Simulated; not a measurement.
C₂H₇AlS: molecular dynamics (part 1 of 6)

C₂H₇AlS, computed with UKS BHLYP-D4/STO-3G.

It belongs to a series of runs on one base structure; here: dynamics from the start.

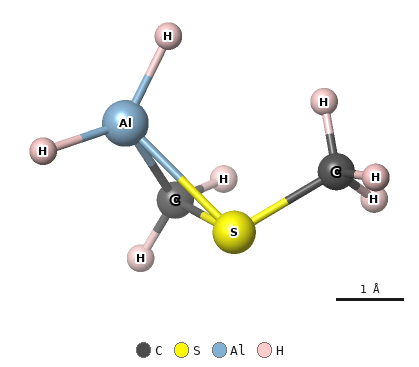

Figure 1. The structure as given in the input (ball-and-stick view, seen at a tilt). Sticks mark near contacts.

## Input
```yaml
crystal:
  periodic: [false, false, false]
  atoms:
    - { symbol: C, position_ang: [-0.528607, 1.574445, 0.085406] }
    - { symbol: S, position_ang: [1.006138, 0.618657, -0.03685] }
    - { symbol: C, position_ang: [0.369699, -0.877955, -0.963634] }
    - { symbol: Al, position_ang: [0.396681, -1.479079, 0.826365] }
    - { symbol: H, position_ang: [-0.348396, 2.445944, 0.71734] }
    - { symbol: H, position_ang: [-1.3368, 0.986451, 0.526928] }
    - { symbol: H, position_ang: [-0.84699, 1.921669, -0.900154] }
    - { symbol: H, position_ang: [1.12952, -1.168557, -1.686983] }
    - { symbol: H, position_ang: [-0.543671, -0.606909, -1.489005] }
    - { symbol: H, position_ang: [1.607663, -2.179679, 1.316384] }
    - { symbol: H, position_ang: [-0.839739, -1.292087, 1.624802] }
magnetization:
  spin_polarized: true
basis:
  gaussian: { orbitals: STO-3G }
hamiltonian:
  xc: { name: BHLYP }
  dispersion: d4
md:
  timestep: 0.5
  n_steps: 288
  ensemble: nvt_nose_hoover
  temperature: 400.0
  initial_velocities: maxwell_boltzmann
  seed: 436446
  nose_hoover: { tau: 50.0, chain_length: 3 }
  temperature_schedule:
    - { n_steps: 72, end_temperature: 400.0 }
    - { n_steps: 216, end_temperature: 1200.0 }
```

Run on 1 thread of Arm Neoverse V1, 24 GiB of memory available, shared host.

Launched with:
```bash
dft run input.yaml --threads 1 --pin off --max-ram 2048MiB --backend cpu --events-out ev --progress --plain --runs-dir out
```

## Log
```
Engine: dft, aarch64-unknown-linux-gnu
Functional definition: BHLYP
  parameter a = 0.5
  exchange = (1 - a)*b88_x + a*exact_x
  correlation = lyp_c
478 factors; integrals over basis functions are off by at most 1.6e-5 eV
mean field evaluation 1: about -19393.8608 eV, gradient 1.0e1 eV
mean field evaluation 2: about -19394.5002 eV, gradient 4.2e0 eV
mean field evaluation 4: about -19394.6026 eV, gradient 2.7e-1 eV
mean field evaluation 8: about -19394.6063 eV, gradient 2.1e-3 eV
mean field -19394.60627926 eV, -712.7386346265 hartree, gradient 3.8e-5 eV, S^2 0.000000; 0 other end points of the search recorded, 0 dependent functions left out
the calculation of the forces begins
reference -19394.60641168 eV, -712.7386394929 hartree; 24, 24 occupied and 11, 11 virtual orbitals, 478 factors
md step     0: t =     0.00 fs  T =   400.0 K (target 400.0 K)  F+E_penalty+E_count = -19394.92262358 eV  E_kin = 0.465336 eV  conserved = -19394.45728758 eV  (23 SCF iters)
these checks for a lower state are left out or cut short: starts, cluster_reference, orbital_swaps, neighbouring_geometries, increment
478 factors; integrals over basis functions are off by at most 1.6e-5 eV
mean field evaluation 16: about -19394.5933 eV, gradient 5.5e-4 eV
mean field -19394.59326676 eV, -712.7381564260 hartree, gradient 7.2e-6 eV, S^2 0.000000; 0 other end points of the search recorded, 0 dependent functions left out
the calculation of the forces begins
reference -19394.59339913 eV, -712.7381612906 hartree; 24, 24 occupied and 11, 11 virtual orbitals, 478 factors
md step     1: t =     0.50 fs  T =   389.2 K (target 400.0 K)  F+E_penalty+E_count = -19394.90974690 eV  E_kin = 0.452752 eV  conserved = -19394.45699549 eV  (22 SCF iters, 3 dispersion substeps)
[... from here on the SCF iterations and repeated set-up lines of each step are left out, up to the last step ...]
md step     2: t =     1.00 fs  T =   360.3 K (target 400.0 K)  F+E_penalty+E_count = -19394.87543386 eV  E_kin = 0.419129 eV  conserved = -19394.45630812 eV  (22 SCF iters, 3 dispersion substeps)
md step     3: t =     1.50 fs  T =   322.2 K (target 400.0 K)  F+E_penalty+E_count = -19394.83028420 eV  E_kin = 0.374788 eV  conserved = -19394.45550996 eV  (22 SCF iters, 3 dispersion substeps)
md step     4: t =     2.00 fs  T =   285.2 K (target 400.0 K)  F+E_penalty+E_count = -19394.78668879 eV  E_kin = 0.331819 eV  conserved = -19394.45490695 eV  (22 SCF iters, 3 dispersion substeps)
md step     5: t =     2.50 fs  T =   257.4 K (target 400.0 K)  F+E_penalty+E_count = -19394.75407188 eV  E_kin = 0.299448 eV  conserved = -19394.45470020 eV  (21 SCF iters, 3 dispersion substeps)
md step     6: t =     3.00 fs  T =   241.5 K (target 400.0 K)  F+E_penalty+E_count = -19394.73573821 eV  E_kin = 0.280959 eV  conserved = -19394.45491097 eV  (21 SCF iters, 3 dispersion substeps)
md step     7: t =     3.50 fs  T =   234.9 K (target 400.0 K)  F+E_penalty+E_count = -19394.72849710 eV  E_kin = 0.273314 eV  conserved = -19394.45539097 eV  (21 SCF iters, 3 dispersion substeps)
md step     8: t =     4.00 fs  T =   231.5 K (target 400.0 K)  F+E_penalty+E_count = -19394.72493396 eV  E_kin = 0.269335 eV  conserved = -19394.45590290 eV  (21 SCF iters, 3 dispersion substeps)
md step     9: t =     4.50 fs  T =   224.6 K (target 400.0 K)  F+E_penalty+E_count = -19394.71713102 eV  E_kin = 0.261338 eV  conserved = -19394.45621430 eV  (21 SCF iters, 3 dispersion substeps)
md step    10: t =     5.00 fs  T =   210.4 K (target 400.0 K)  F+E_penalty+E_count = -19394.70034443 eV  E_kin = 0.244726 eV  conserved = -19394.45617252 eV  (21 SCF iters, 3 dispersion substeps)
md step    11: t =     5.50 fs  T =   189.4 K (target 400.0 K)  F+E_penalty+E_count = -19394.67538992 eV  E_kin = 0.220327 eV  conserved = -19394.45576227 eV  (22 SCF iters, 3 dispersion substeps)
md step    12: t =     6.00 fs  T =   167.2 K (target 400.0 K)  F+E_penalty+E_count = -19394.64881217 eV  E_kin = 0.194524 eV  conserved = -19394.45513906 eV  (23 SCF iters, 3 dispersion substeps)
md step    13: t =     6.50 fs  T =   151.9 K (target 400.0 K)  F+E_penalty+E_count = -19394.63036141 eV  E_kin = 0.176767 eV  conserved = -19394.45460228 eV  (22 SCF iters, 3 dispersion substeps)
md step    14: t =     7.00 fs  T =   150.5 K (target 400.0 K)  F+E_penalty+E_count = -19394.62832418 eV  E_kin = 0.175042 eV  conserved = -19394.45446095 eV  (21 SCF iters, 3 dispersion substeps)
md step    15: t =     7.50 fs  T =   164.5 K (target 400.0 K)  F+E_penalty+E_count = -19394.64481966 eV  E_kin = 0.191357 eV  conserved = -19394.45484212 eV  (21 SCF iters, 3 dispersion substeps)
md step    16: t =     8.00 fs  T =   189.1 K (target 400.0 K)  F+E_penalty+E_count = -19394.67393962 eV  E_kin = 0.219990 eV  conserved = -19394.45558007 eV  (21 SCF iters, 3 dispersion substeps)
md step    17: t =     8.50 fs  T =   214.8 K (target 400.0 K)  F+E_penalty+E_count = -19394.70426274 eV  E_kin = 0.249893 eV  conserved = -19394.45631135 eV  (21 SCF iters, 3 dispersion substeps)
md step    18: t =     9.00 fs  T =   232.1 K (target 400.0 K)  F+E_penalty+E_count = -19394.72437372 eV  E_kin = 0.269992 eV  conserved = -19394.45669265 eV  (22 SCF iters, 3 dispersion substeps)
md step    19: t =     9.50 fs  T =   235.8 K (target 400.0 K)  F+E_penalty+E_count = -19394.72814413 eV  E_kin = 0.274284 eV  conserved = -19394.45658050 eV  (22 SCF iters, 3 dispersion substeps)
md step    20: t =    10.00 fs  T =   227.0 K (target 400.0 K)  F+E_penalty+E_count = -19394.71702937 eV  E_kin = 0.264105 eV  conserved = -19394.45607350 eV  (22 SCF iters, 3 dispersion substeps)
md step    21: t =    10.50 fs  T =   212.1 K (target 400.0 K)  F+E_penalty+E_count = -19394.69864380 eV  E_kin = 0.246787 eV  conserved = -19394.45543504 eV  (23 SCF iters, 3 dispersion substeps)
md step    22: t =    11.00 fs  T =   199.3 K (target 400.0 K)  F+E_penalty+E_count = -19394.68275114 eV  E_kin = 0.231799 eV  conserved = -19394.45495574 eV  (22 SCF iters, 3 dispersion substeps)
md step    23: t =    11.50 fs  T =   194.6 K (target 400.0 K)  F+E_penalty+E_count = -19394.67677100 eV  E_kin = 0.226383 eV  conserved = -19394.45482320 eV  (22 SCF iters, 3 dispersion substeps)
md step    24: t =    12.00 fs  T =   200.0 K (target 400.0 K)  F+E_penalty+E_count = -19394.68281888 eV  E_kin = 0.232654 eV  conserved = -19394.45505621 eV  (22 SCF iters, 3 dispersion substeps)
md step    25: t =    12.50 fs  T =   212.5 K (target 400.0 K)  F+E_penalty+E_count = -19394.69733331 eV  E_kin = 0.247203 eV  conserved = -19394.45552397 eV  (22 SCF iters, 3 dispersion substeps)
md step    26: t =    13.00 fs  T =   226.0 K (target 400.0 K)  F+E_penalty+E_count = -19394.71304217 eV  E_kin = 0.262972 eV  conserved = -19394.45602361 eV  (22 SCF iters, 3 dispersion substeps)
md step    27: t =    13.50 fs  T =   234.1 K (target 400.0 K)  F+E_penalty+E_count = -19394.72212997 eV  E_kin = 0.272335 eV  conserved = -19394.45635979 eV  (22 SCF iters, 3 dispersion substeps)
md step    28: t =    14.00 fs  T =   232.2 K (target 400.0 K)  F+E_penalty+E_count = -19394.71936207 eV  E_kin = 0.270178 eV  conserved = -19394.45639350 eV  (23 SCF iters, 3 dispersion substeps)
md step    29: t =    14.50 fs  T =   220.1 K (target 400.0 K)  F+E_penalty+E_count = -19394.70429367 eV  E_kin = 0.256071 eV  conserved = -19394.45608019 eV  (22 SCF iters, 3 dispersion substeps)
md step    30: t =    15.00 fs  T =   202.0 K (target 400.0 K)  F+E_penalty+E_count = -19394.68195077 eV  E_kin = 0.234938 eV  conserved = -19394.45549830 eV  (22 SCF iters, 3 dispersion substeps)
md step    31: t =    15.50 fs  T =   185.4 K (target 400.0 K)  F+E_penalty+E_count = -19394.66150684 eV  E_kin = 0.215730 eV  conserved = -19394.45486336 eV  (22 SCF iters, 3 dispersion substeps)
md step    32: t =    16.00 fs  T =   178.8 K (target 400.0 K)  F+E_penalty+E_count = -19394.65284175 eV  E_kin = 0.208045 eV  conserved = -19394.45447291 eV  (22 SCF iters, 3 dispersion substeps)
md step    33: t =    16.50 fs  T =   187.1 K (target 400.0 K)  F+E_penalty+E_count = -19394.66193627 eV  E_kin = 0.217668 eV  conserved = -19394.45456193 eV  (22 SCF iters, 3 dispersion substeps)
md step    34: t =    17.00 fs  T =   209.0 K (target 400.0 K)  F+E_penalty+E_count = -19394.68733110 eV  E_kin = 0.243178 eV  conserved = -19394.45514103 eV  (22 SCF iters, 3 dispersion substeps)
md step    35: t =    17.50 fs  T =   237.1 K (target 400.0 K)  F+E_penalty+E_count = -19394.72001479 eV  E_kin = 0.275855 eV  conserved = -19394.45595698 eV  (21 SCF iters, 3 dispersion substeps)
md step    36: t =    18.00 fs  T =   260.8 K (target 400.0 K)  F+E_penalty+E_count = -19394.74728859 eV  E_kin = 0.303388 eV  conserved = -19394.45662742 eV  (22 SCF iters, 3 dispersion substeps)
md step    37: t =    18.50 fs  T =   271.2 K (target 400.0 K)  F+E_penalty+E_count = -19394.75860069 eV  E_kin = 0.315492 eV  conserved = -19394.45685337 eV  (23 SCF iters, 3 dispersion substeps)
md step    38: t =    19.00 fs  T =   265.1 K (target 400.0 K)  F+E_penalty+E_count = -19394.75016996 eV  E_kin = 0.308399 eV  conserved = -19394.45656481 eV  (23 SCF iters, 3 dispersion substeps)
md step    39: t =    19.50 fs  T =   245.9 K (target 400.0 K)  F+E_penalty+E_count = -19394.72615926 eV  E_kin = 0.286046 eV  conserved = -19394.45592946 eV  (23 SCF iters, 3 dispersion substeps)
md step    40: t =    20.00 fs  T =   221.5 K (target 400.0 K)  F+E_penalty+E_count = -19394.69617367 eV  E_kin = 0.257698 eV  conserved = -19394.45525178 eV  (22 SCF iters, 3 dispersion substeps)
md step    41: t =    20.50 fs  T =   200.7 K (target 400.0 K)  F+E_penalty+E_count = -19394.67060605 eV  E_kin = 0.233453 eV  conserved = -19394.45481995 eV  (22 SCF iters, 3 dispersion substeps)
md step    42: t =    21.00 fs  T =   189.0 K (target 400.0 K)  F+E_penalty+E_count = -19394.65617435 eV  E_kin = 0.219913 eV  conserved = -19394.45477683 eV  (23 SCF iters, 3 dispersion substeps)
md step    43: t =    21.50 fs  T =   187.3 K (target 400.0 K)  F+E_penalty+E_count = -19394.65363815 eV  E_kin = 0.217918 eV  conserved = -19394.45507933 eV  (22 SCF iters, 3 dispersion substeps)
md step    44: t =    22.00 fs  T =   191.7 K (target 400.0 K)  F+E_penalty+E_count = -19394.65837469 eV  E_kin = 0.223061 eV  conserved = -19394.45555022 eV  (22 SCF iters, 3 dispersion substeps)
md step    45: t =    22.50 fs  T =   196.2 K (target 400.0 K)  F+E_penalty+E_count = -19394.66308409 eV  E_kin = 0.228273 eV  conserved = -19394.45597134 eV  (22 SCF iters, 3 dispersion substeps)
md step    46: t =    23.00 fs  T =   195.3 K (target 400.0 K)  F+E_penalty+E_count = -19394.66121890 eV  E_kin = 0.227177 eV  conserved = -19394.45616038 eV  (22 SCF iters, 3 dispersion substeps)
md step    47: t =    23.50 fs  T =   186.5 K (target 400.0 K)  F+E_penalty+E_count = -19394.64989591 eV  E_kin = 0.216956 eV  conserved = -19394.45601837 eV  (21 SCF iters, 3 dispersion substeps)
md step    48: t =    24.00 fs  T =   171.8 K (target 400.0 K)  F+E_penalty+E_count = -19394.63145812 eV  E_kin = 0.199898 eV  conserved = -19394.45556573 eV  (22 SCF iters, 3 dispersion substeps)
md step    49: t =    24.50 fs  T =   157.3 K (target 400.0 K)  F+E_penalty+E_count = -19394.61307453 eV  E_kin = 0.182985 eV  conserved = -19394.45497035 eV  (21 SCF iters, 3 dispersion substeps)
md step    50: t =    25.00 fs  T =   150.6 K (target 400.0 K)  F+E_penalty+E_count = -19394.60402331 eV  E_kin = 0.175227 eV  conserved = -19394.45452041 eV  (21 SCF iters, 3 dispersion substeps)
md step    51: t =    25.50 fs  T =   157.6 K (target 400.0 K)  F+E_penalty+E_count = -19394.61120170 eV  E_kin = 0.183297 eV  conserved = -19394.45449777 eV  (22 SCF iters, 3 dispersion substeps)
md step    52: t =    26.00 fs  T =   178.3 K (target 400.0 K)  F+E_penalty+E_count = -19394.63485260 eV  E_kin = 0.207425 eV  conserved = -19394.45499486 eV  (21 SCF iters, 3 dispersion substeps)
md step    53: t =    26.50 fs  T =   206.4 K (target 400.0 K)  F+E_penalty+E_count = -19394.66722701 eV  E_kin = 0.240121 eV  conserved = -19394.45581590 eV  (21 SCF iters, 3 dispersion substeps)
md step    54: t =    27.00 fs  T =   231.3 K (target 400.0 K)  F+E_penalty+E_count = -19394.69558791 eV  E_kin = 0.269057 eV  conserved = -19394.45657013 eV  (22 SCF iters, 3 dispersion substeps)
md step    55: t =    27.50 fs  T =   243.1 K (target 400.0 K)  F+E_penalty+E_count = -19394.70816698 eV  E_kin = 0.282781 eV  conserved = -19394.45689382 eV  (21 SCF iters, 3 dispersion substeps)
md step    56: t =    28.00 fs  T =   237.3 K (target 400.0 K)  F+E_penalty+E_count = -19394.69974324 eV  E_kin = 0.276117 eV  conserved = -19394.45664728 eV  (21 SCF iters, 3 dispersion substeps)
md step    57: t =    28.50 fs  T =   216.9 K (target 400.0 K)  F+E_penalty+E_count = -19394.67386686 eV  E_kin = 0.252374 eV  conserved = -19394.45597001 eV  (21 SCF iters, 3 dispersion substeps)
md step    58: t =    29.00 fs  T =   190.3 K (target 400.0 K)  F+E_penalty+E_count = -19394.64080595 eV  E_kin = 0.221422 eV  conserved = -19394.45519204 eV  (21 SCF iters, 3 dispersion substeps)
md step    59: t =    29.50 fs  T =   167.5 K (target 400.0 K)  F+E_penalty+E_count = -19394.61251620 eV  E_kin = 0.194857 eV  conserved = -19394.45466098 eV  (22 SCF iters, 3 dispersion substeps)
md step    60: t =    30.00 fs  T =   155.4 K (target 400.0 K)  F+E_penalty+E_count = -19394.59727920 eV  E_kin = 0.180810 eV  conserved = -19394.45457241 eV  (22 SCF iters, 3 dispersion substeps)
md step    61: t =    30.50 fs  T =   155.5 K (target 400.0 K)  F+E_penalty+E_count = -19394.59658928 eV  E_kin = 0.180877 eV  conserved = -19394.45490074 eV  (22 SCF iters, 3 dispersion substeps)
md step    62: t =    31.00 fs  T =   163.6 K (target 400.0 K)  F+E_penalty+E_count = -19394.60540397 eV  E_kin = 0.190277 eV  conserved = -19394.45545370 eV  (22 SCF iters, 3 dispersion substeps)
md step    63: t =    31.50 fs  T =   172.4 K (target 400.0 K)  F+E_penalty+E_count = -19394.61502872 eV  E_kin = 0.200593 eV  conserved = -19394.45598720 eV  (21 SCF iters, 3 dispersion substeps)
md step    64: t =    32.00 fs  T =   174.9 K (target 400.0 K)  F+E_penalty+E_count = -19394.61694056 eV  E_kin = 0.203487 eV  conserved = -19394.45629700 eV  (24 SCF iters, 3 dispersion substeps)
md step    65: t =    32.50 fs  T =   166.7 K (target 400.0 K)  F+E_penalty+E_count = -19394.60609784 eV  E_kin = 0.193975 eV  conserved = -19394.45626026 eV  (22 SCF iters, 3 dispersion substeps)
md step    66: t =    33.00 fs  T =   148.3 K (target 400.0 K)  F+E_penalty+E_count = -19394.58298348 eV  E_kin = 0.172487 eV  conserved = -19394.45585128 eV  (22 SCF iters, 3 dispersion substeps)
md step    67: t =    33.50 fs  T =   124.9 K (target 400.0 K)  F+E_penalty+E_count = -19394.55401405 eV  E_kin = 0.145279 eV  conserved = -19394.45516636 eV  (22 SCF iters, 3 dispersion substeps)
md step    68: t =    34.00 fs  T =   105.6 K (target 400.0 K)  F+E_penalty+E_count = -19394.52994253 eV  E_kin = 0.122864 eV  conserved = -19394.45443775 eV  (22 SCF iters, 3 dispersion substeps)
md step    69: t =    34.50 fs  T =   100.0 K (target 400.0 K)  F+E_penalty+E_count = -19394.52213721 eV  E_kin = 0.116359 eV  conserved = -19394.45398357 eV  (22 SCF iters, 3 dispersion substeps)
md step    70: t =    35.00 fs  T =   114.0 K (target 400.0 K)  F+E_penalty+E_count = -19394.53762512 eV  E_kin = 0.132667 eV  conserved = -19394.45406344 eV  (22 SCF iters, 3 dispersion substeps)
md step    71: t =    35.50 fs  T =   146.7 K (target 400.0 K)  F+E_penalty+E_count = -19394.57514084 eV  E_kin = 0.170659 eV  conserved = -19394.45470643 eV  (21 SCF iters, 3 dispersion substeps)
md step    72: t =    36.00 fs  T =   189.8 K (target 400.0 K)  F+E_penalty+E_count = -19394.62473498 eV  E_kin = 0.220778 eV  conserved = -19394.45564935 eV  (21 SCF iters, 3 dispersion substeps)
md step    73: t =    36.50 fs  T =   231.1 K (target 401.9 K)  F+E_penalty+E_count = -19394.67180825 eV  E_kin = 0.268901 eV  conserved = -19394.45646190 eV  (22 SCF iters, 3 dispersion substeps)
md step    74: t =    37.00 fs  T =   260.2 K (target 405.6 K)  F+E_penalty+E_count = -19394.70368401 eV  E_kin = 0.302654 eV  conserved = -19394.45678128 eV  (22 SCF iters, 3 dispersion substeps)
md step    75: t =    37.50 fs  T =   272.4 K (target 409.3 K)  F+E_penalty+E_count = -19394.71519144 eV  E_kin = 0.316843 eV  conserved = -19394.45650257 eV  (21 SCF iters, 3 dispersion substeps)
md step    76: t =    38.00 fs  T =   270.9 K (target 413.0 K)  F+E_penalty+E_count = -19394.71034037 eV  E_kin = 0.315141 eV  conserved = -19394.45582309 eV  (21 SCF iters, 3 dispersion substeps)
md step    77: t =    38.50 fs  T =   264.2 K (target 416.7 K)  F+E_penalty+E_count = -19394.69936783 eV  E_kin = 0.307315 eV  conserved = -19394.45512650 eV  (21 SCF iters, 3 dispersion substeps)
md step    78: t =    39.00 fs  T =   261.0 K (target 420.4 K)  F+E_penalty+E_count = -19394.69290509 eV  E_kin = 0.303635 eV  conserved = -19394.45476725 eV  (21 SCF iters, 3 dispersion substeps)
md step    79: t =    39.50 fs  T =   266.1 K (target 424.1 K)  F+E_penalty+E_count = -19394.69652461 eV  E_kin = 0.309592 eV  conserved = -19394.45488153 eV  (21 SCF iters, 3 dispersion substeps)
md step    80: t =    40.00 fs  T =   278.2 K (target 427.8 K)  F+E_penalty+E_count = -19394.70851464 eV  E_kin = 0.323660 eV  conserved = -19394.45535152 eV  (21 SCF iters, 3 dispersion substeps)
md step    81: t =    40.50 fs  T =   291.2 K (target 431.5 K)  F+E_penalty+E_count = -19394.72152858 eV  E_kin = 0.338790 eV  conserved = -19394.45591765 eV  (21 SCF iters, 3 dispersion substeps)
md step    82: t =    41.00 fs  T =   297.6 K (target 435.2 K)  F+E_penalty+E_count = -19394.72652171 eV  E_kin = 0.346159 eV  conserved = -19394.45632916 eV  (22 SCF iters, 3 dispersion substeps)
md step    83: t =    41.50 fs  T =   291.5 K (target 438.9 K)  F+E_penalty+E_count = -19394.71673541 eV  E_kin = 0.339076 eV  conserved = -19394.45642673 eV  (21 SCF iters, 3 dispersion substeps)
```

The BHLYP-D4/STO-3G dynamics run behind this (11 atoms in its input) needed 14 min of wall time on one thread of Arm Neoverse V1. The machine was shared, so the time is rough. The program was a development build.
